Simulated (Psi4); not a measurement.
Run report: C3HNO2Se, interaction calculation (part 1 of 2)

The run: interaction calculation of C3HNO2Se. Method and program: MP2/3-21G, RHF (Psi4 1.11).

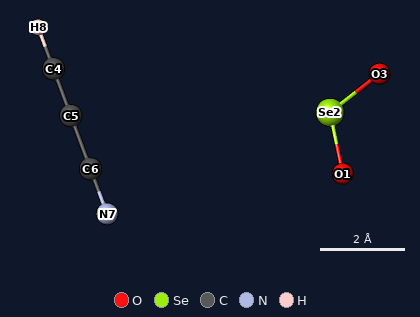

*The input geometry (ball-and-stick view, seen at a tilt; atoms are numbered from 1 in the order of the input).*

Bond lengths as drawn: C–C 1.20 to 1.37 Å, C–H 1.07 Å, C–N 1.15 Å and O–Se 1.57 Å.

## Input (c3hno2se.in)
```
memory 1600 MB

molecule {
  0 1
  O      0.451050    -1.230020     0.101400
  Se    -0.535420    -0.070350    -0.271180
  O      0.084370     1.300380     0.169780
  --
  0 1
  C     -6.761410    -2.395560     2.411440
  C     -5.857620    -3.186400     2.427340
  C     -4.828170    -4.088550     2.445820
  N     -3.960610    -4.849660     2.461380
  H     -7.562580    -1.693180     2.397590
  units angstrom
  symmetry c1
  no_reorient
  no_com
}

set globals {
  basis 3-21G
  freeze_core true
  df_basis_scf def2-universal-jkfit
}

energy("mp2", bsse_type='cp')
```

Hardware: 1 thread of AMD EPYC (Zen 3), 192 GiB of memory available, shared host.

Launch command:
```bash
psi4 -i c3hno2se.in -o c3hno2se.out -n 1
```

## Log
```
Psi4 1.11 release

  //>>>>>>>>>>>>>>>>>>>>>>>>>>>>>>>>>>>//
  //   ManyBody Setup: N-Body Levels 2 //
  //<<<<<<<<<<<<<<<<<<<<<<<<<<<<<<<<<<<//

    Model chemistry "(auto)" (§A):          3
        Number of 1-body computations:      2 (nocp: 0, cp: 2, vmfc_compute: 0)
        Number of 2-body computations:      1 (nocp: 0, cp: 1, vmfc_compute: 0)

    -----------------------------------------------------------------------
                               Psi4 1.11 release

    h
    h
    h

    -----------------------------------------------------------------------

    Memory:     1.5 GiB
    Threads:    1
                ecpint, einsums, f̶o̶r̶t̶e̶, gauxc, gcp, g̶d̶m̶a̶, geometric, g̶p̶u̶_̶d̶f̶c̶c̶,
                i̶n̶t̶e̶g̶r̶a̶t̶o̶r̶x̶x̶, i̶p̶i̶, libefp, m̶d̶i̶, m̶p̶2̶d̶, m̶r̶c̶c̶, ooo,
                o̶p̶e̶n̶f̶e̶r̶m̶i̶o̶n̶p̶s̶i̶4̶, pcmsolver, p̶s̶i̶4̶f̶o̶c̶k̶c̶i̶, p̶s̶i̶x̶a̶s̶,
                p̶y̶e̶i̶n̶s̶u̶m̶s̶, r̶e̶s̶p̶, s̶i̶m̶i̶n̶t̶, s̶n̶s̶m̶p̶2̶,
                v̶2̶r̶d̶m̶_̶c̶a̶s̶s̶c̶f̶

    SCF Algorithm Type (re)set to DF.

   => Loading Basis Set <=

    Name: 3-21G
    Role: ORBITAL
    Keyword: BASIS

         ---------------------------------------------------------
                                   SCF
                              RHF Reference
                        1 Threads,   1525 MiB Core
         ---------------------------------------------------------

  ==> Geometry <==

    Molecular point group: c1
    Full point group: C1

    Geometry (in Bohr), charge = 0, multiplicity = 1:

       Center              X                  Y                   Z               Mass
    ------------   -----------------  -----------------  -----------------  -----------------
      Gh(O)           0.852360968888    -2.324400928836     0.191618229121    15.994914619570
      Gh(SE)         -1.011797162093    -0.132942232926    -0.512455930702    79.916521800000
      Gh(O)           0.159436193205     2.457362059023     0.320837701580    15.994914619570
         C          -12.777213121932    -4.526952317102     4.556961167974    12.000000000000
         C          -11.069297547004    -6.021423326159     4.587007813369    12.000000000000
         C           -9.123918987152    -7.726239750241     4.621929952167    12.000000000000
         N           -7.484468189750    -9.164529201588     4.651334090679    14.003074004430
         H          -14.291205001865    -3.199646481103     4.530788461136     1.007825032230

  Running in c1 symmetry.

  Rotational constants: A =      0.09981  B =      0.00681  C =      0.00646 [cm^-1]
  Rotational constants: A =   2992.24765  B =    204.04378  C =    193.57755 [MHz]
  Nuclear repulsion =   77.250110649026752

  Charge       = 0
  Multiplicity = 1
  Electrons    = 26
  Nalpha       = 13
  Nbeta        = 13

  ==> Algorithm <==

  SCF Algorithm Type is DF.
  DIIS enabled.
  MOM disabled.
  Fractional occupation disabled.
  Guess Type is SAD.
  Energy threshold   = 1.00e-08
  Density threshold  = 1.00e-08
  Integral threshold = 1.00e-12

  ==> Primary Basis <==

  Basis Set: 3-21G
    Blend: 3-21G
    Number of shells: 42
    Number of basis functions: 79
    Number of Cartesian functions: 79
    Spherical Harmonics?: false
    Max angular momentum: 2

   => Loading Basis Set <=

    Name: DEF2-UNIVERSAL-JKFIT
    Role: JKFIT
    Keyword: DF_BASIS_SCF

  ==> Integral Setup <==

  DFHelper Memory: AOs need 0.037 GiB; user supplied 1.118 GiB.
  SCF_SUBTYPE=INCORE selected. In-core MEM_DF algorithm will be used.
  Using in-core AOs.

  ==> MemDFJK: Density-Fitted J/K Matrices <==

    J tasked:                   Yes
    K tasked:                   Yes
    wK tasked:                   No
    Memory [MiB]:              1144
    Algorithm:                 Core
    Schwarz Cutoff:           1E-12
    Mask sparsity (%):      37.3979
    Fitting Condition:        1E-10

   => Auxiliary Basis Set <=

  Basis Set: DEF2-UNIVERSAL-JKFIT
    Blend: DEF2-UNIVERSAL-JKFIT
    Number of shells: 216
    Number of basis functions: 937
    Number of Cartesian functions: 937
    Spherical Harmonics?: false
    Max angular momentum: 5

  Minimum eigenvalue in the overlap matrix is 6.7477364514E-04.
  Reciprocal condition number of the overlap matrix is 1.8889644803E-04.
    Using symmetric orthogonalization.

  ==> Pre-Iterations <==

  SCF Guess: Superposition of Atomic Densities via on-the-fly atomic UHF (no occupation information).

   -------------------------
    Irrep   Nso     Nmo
   -------------------------
     A         79      79
   -------------------------
    Total      79      79
   -------------------------

  ==> Iterations <==

                           Total Energy        Delta E     RMS |[F,P]|

   @DF-RHF iter SAD:  -166.46731477332531   -1.66467e+02   0.00000e+00
   @DF-RHF iter   1:  -167.55737416650703   -1.09006e+00   3.95663e-03 ADIIS/DIIS
   @DF-RHF iter   2:  -167.57795989598736   -2.05857e-02   3.66363e-03 ADIIS/DIIS
   @DF-RHF iter   3:  -167.61192496928788   -3.39651e-02   3.43744e-04 ADIIS/DIIS
   @DF-RHF iter   4:  -167.61246007082661   -5.35102e-04   1.82637e-04 ADIIS/DIIS
   @DF-RHF iter   5:  -167.61256997273864   -1.09902e-04   5.27408e-05 DIIS
   @DF-RHF iter   6:  -167.61258043614100   -1.04634e-05   1.10587e-05 DIIS
   @DF-RHF iter   7:  -167.61258113266913   -6.96528e-07   3.35740e-06 DIIS
   @DF-RHF iter   8:  -167.61258117574744   -4.30783e-08   8.43356e-07 DIIS
   @DF-RHF iter   9:  -167.61258117869070   -2.94327e-09   8.86251e-08 DIIS
   @DF-RHF iter  10:  -167.61258117874050   -4.97948e-11   9.68407e-09 DIIS
  Energy and wave function converged.

  ==> Post-Iterations <==

    Orbital Energies [Eh]
    ---------------------

    Doubly Occupied:

       1A    -15.540728     2A    -11.260274     3A    -11.248451
       4A    -11.245393     5A     -1.271231     6A     -1.096878
       7A     -0.903948     8A     -0.751935     9A     -0.578241
      10A     -0.551958    11A     -0.551958    12A     -0.424849
      13A     -0.424849

    Virtual:

      14A      0.104330    15A      0.104330    16A      0.172902
      17A      0.258436    18A      0.304141    19A      0.309966
      20A      0.318163    21A      0.358945    22A      0.358948
      23A      0.388680    24A      0.621704    25A      0.705289
      26A      0.713083    27A      0.725617    28A      0.896833
      29A      0.896833    30A      0.908158    31A      0.937063
      32A      0.982588    33A      1.000135    34A      1.000135
      35A      1.030239    36A      1.031857    37A      1.051379
      38A      1.065796    39A      1.136903    40A      1.136904
      41A      1.209195    42A      1.240174    43A      1.287653
      44A      1.397336    45A      1.403454    46A      1.501846
      47A      1.501847    48A      1.543838    49A      1.610432
      50A      1.616018    51A      1.671533    52A      2.200753
      53A      2.304099    54A      3.395631    55A      4.168100
      56A      4.338324    57A      4.946981    58A      6.464497
      59A      6.477657    60A      6.530732    61A      6.564537
      62A      6.671418    63A      6.674855    64A     10.233753
      65A     10.313743    66A     10.377469    67A     19.220581
      68A     19.226938    69A     19.229807    70A     19.345797
      71A     19.422646    72A     25.719855    73A     33.900670
      74A     33.907834    75A     38.647048    76A    127.395041
      77A    127.510444    78A    127.593018    79A    658.900488

    Final Occupation by Irrep:
              A
    DOCC [    13 ]
    NA   [    13 ]
    NB   [    13 ]

  @DF-RHF Final Energy:  -167.61258117874050

   => Energetics <=

    Nuclear Repulsion Energy =             77.2501106490267517
    One-Electron Energy =                -378.0239973144038572
    Two-Electron Energy =                 133.1613054866366213
    Total Energy =                       -167.6125811787404984

Computation Completed

Properties will be evaluated at   0.000000,   0.000000,   0.000000 [a0]

Properties computed using the SCF density matrix

 Multipole Moments:

 ------------------------------------------------------------------------------------
     Multipole            Electronic (a.u.)      Nuclear  (a.u.)        Total (a.u.)
 ------------------------------------------------------------------------------------

 L = 1.  Multiply by 2.5417464519 to convert [e a0] to [Debye]
 Dipole X            :        263.3440289         -264.5050603           -1.1610314
 Dipole Y            :        178.0168236         -176.9990433            1.0177803
 Dipole Z            :       -119.7060501          119.6855207           -0.0205294
 Magnitude           :                                                    1.5441153

 ------------------------------------------------------------------------------------

	total time  =          2 seconds =       0.03 minutes

  //>>>>>>>>>>>>>>>>>>>>>>>>>>>>>>>>>>>//
  //               DFMP2               //
  //<<<<<<<<<<<<<<<<<<<<<<<<<<<<<<<<<<<//

   => Loading Basis Set <=

    Name: (3-21G AUX)
    Role: RIFIT
    Keyword: DF_BASIS_MP2

	 --------------------------------------------------------
	                          DF-MP2
	      2nd-Order Density-Fitted Moller-Plesset Theory
	              RMP2 Wavefunction,   1 Threads

	 --------------------------------------------------------

   => Auxiliary Basis Set <=

  Basis Set: (3-21G AUX)
    Blend: DEF2-SVP-RI
    Number of shells: 135
    Number of basis functions: 429
    Number of Cartesian functions: 509
    Spherical Harmonics?: true
    Max angular momentum: 4

	 --------------------------------------------------------
	                 NBF =    79, NAUX =   429
	 --------------------------------------------------------
	   CLASS    FOCC     OCC    AOCC    AVIR     VIR    FVIR
	   PAIRS       4      13       9      66      66       0
	 --------------------------------------------------------

	-----------------------------------------------------------
	 ==================> DF-MP2 Energies <====================
	-----------------------------------------------------------
	 Reference Energy          =    -167.6125811787404984 [Eh]
	 Singles Energy            =      -0.0000000000000000 [Eh]
	 Same-Spin Energy          =      -0.1008184066363224 [Eh]
	 Opposite-Spin Energy      =      -0.2825421313003461 [Eh]
	 Correlation Energy        =      -0.3833605379366685 [Eh]
	 Total Energy              =    -167.9959417166771800 [Eh]
	-----------------------------------------------------------
	 ================> DF-SCS-MP2 Energies <==================
	-----------------------------------------------------------
	 SCS Same-Spin Scale       =       0.3333333333333333 [-]
	 SCS Opposite-Spin Scale   =       1.2000000000000000 [-]
	 SCS Same-Spin Energy      =      -0.0336061355454408 [Eh]
	 SCS Opposite-Spin Energy  =      -0.3390505575604152 [Eh]
	 SCS Correlation Energy    =      -0.3726566931058560 [Eh]
	 SCS Total Energy          =    -167.9852378718463513 [Eh]
	-----------------------------------------------------------

	total time  =          0 seconds =       0.00 minutes

    Psi4 run time: 0:00:02.67

    -----------------------------------------------------------------------
                               Psi4 1.11 release

    h
    h
    h

    -----------------------------------------------------------------------
```

The Psi4 run behind this (8 atoms in its input) took 13 s of wall time on one thread of AMD EPYC 7R43 (Zen 3). The machine was shared with other jobs.
